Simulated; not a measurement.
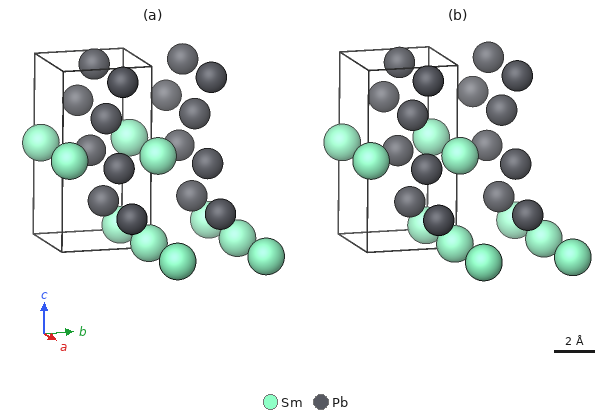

The structure of crystalline SmPb$_{2}$ (a generated structure, set up in P1) (coarse preliminary run) before (left) and after (right) a relaxation, at one scale.

The picture is a spheres-only view of the cell of the calculation, repeated 2 × 2 × 1 with one cell outlined, seen slightly off an axis.

These are results of DFT PBE, scalar-relativistic, plane waves, PAW; 4f electrons in the core of a trivalent norm-conserving potential, not measurements.

The input:
```yaml
crystal:
  lattice:
    - [-4.6934981358, -0.0621476717, -0.0219621596]
    - [-0.0221807494, 0.0154995084, -4.646677115]
    - [-0.1242953435, -9.3035686414, 0.0306935236]
  atoms:
    - { symbol: Sm, position: [1.0264361865, 0.069551247, 0.5057140986] }
    - { symbol: Sm, position: [0.9991746722, -0.0163763643, 0.0224799347] }
    - { symbol: Pb, position: [0.0498279244, 0.4727262804, 0.7312857408] }
    - { symbol: Pb, position: [-0.0473224618, 0.4793030148, 0.2660807638] }
    - { symbol: Pb, position: [0.4518498897, 0.4913659084, 0.4951640876] }
    - { symbol: Pb, position: [0.520033789, 0.5034299137, -0.0207246256] }
basis:
  ecutwfc: 690
kpoints:
  mp_grid: { grid: [6, 6, 4] }
hamiltonian:
  xc: pbe
  pseudopotentials:
    kind: paw
    paw: { Sm: "pseudopotentials/pbe/nc/lanthanide_3plus/Sm.nc.paw" }
scf:
  occupations: { method: gaussian, width: 0.2 }
  lower_state_search: "off"
output:
  forces: true
  stress: true
  eigenvalues: true
relax:
  adjacent_minimum: "off"
  f_tol: 0.025
  max_steps: 60
  cell: { stress_tol: 0.25 }
```

Launched with:
```bash
dft run input.yaml --threads 1 --pin off --max-ram 2560MiB --backend cpu --events-out ev --progress --plain --runs-dir out
```

Question: What changed between the two?

Answer: The run was cut off at its time limit before the relaxation converged, so the last structure is only a point on the way. The energy falls by 1.250 eV per cell of the calculation in 1 geometry step. The largest force component goes from 4.1 to 1.2 eV/Å. The pressure goes from 3.68 to 0.32 GPa. The atom that moves furthest relative to the cell is Sm1 (0.20 Å roughly along [−1 −2 0]). By element the largest moves are Sm 0.20 Å, Pb 0.14 Å. Cell: a 4.694 → 4.708 Å (+0.3 %), b 4.647 → 4.670 Å (+0.5 %), c 9.304 → 9.366 Å (+0.7 %), α 90.4° → 90.2°, β 88.5° → 88.7°, γ 89.5° → 89.3°. Volume +1.5 %. Among the contacts that change: Sm1–Pb5 2.812 → 3.139 Å, Sm1–Pb5 (another image) 3.827 → 3.538 Å, Sm1–Pb3 2.809 → 3.098 Å, Pb3–Pb5 2.860 → 3.098 Å. The space group stays P1 (No. 1).

The PBE cell relaxation behind this (6 atoms in its input) was stopped at its time limit after 8.8 min of wall time on one thread of Arm Neoverse V1, with a peak memory of 1.2 GiB. The host was shared, so the time is rough. The program was a development build.
